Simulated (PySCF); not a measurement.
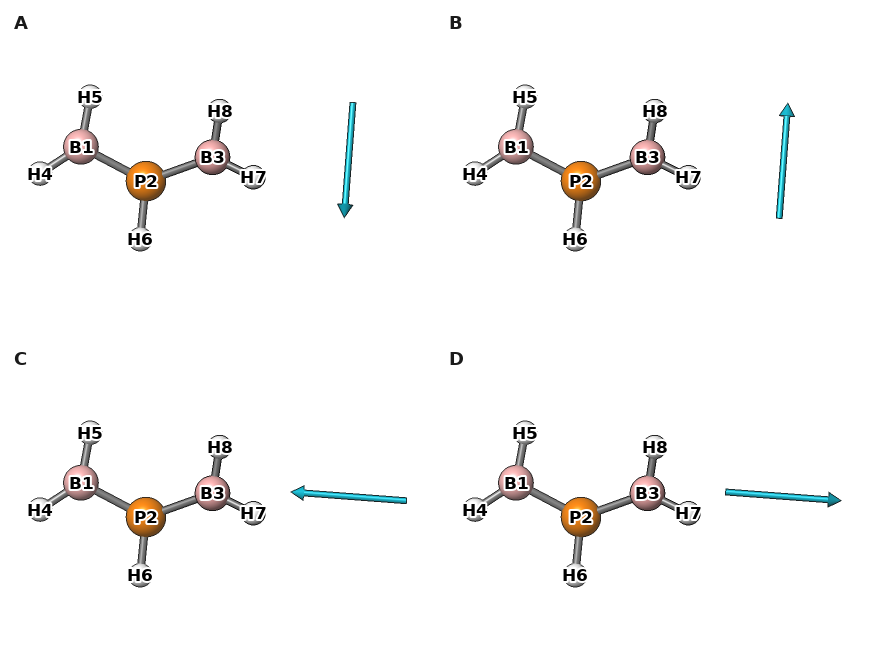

The same molecule four times, each with an arrow. Geometry: a frame of a GFN2-xTB molecular-dynamics simulation, not a minimum. Method: PBE0/def2-SVPD, gas phase (PySCF 2.14.0).

Which arrow points along the dipole moment, from the negative to the positive end?

Answer. A. The dipole moment is 0.69 D; it points from the side of H5 to the side of H6 (the outermost atoms at the two ends).

The TDDFT PBE0/def2-SVPD run behind this (8 atoms in its input) took 9.3 s of wall time on one thread (processor not recorded).
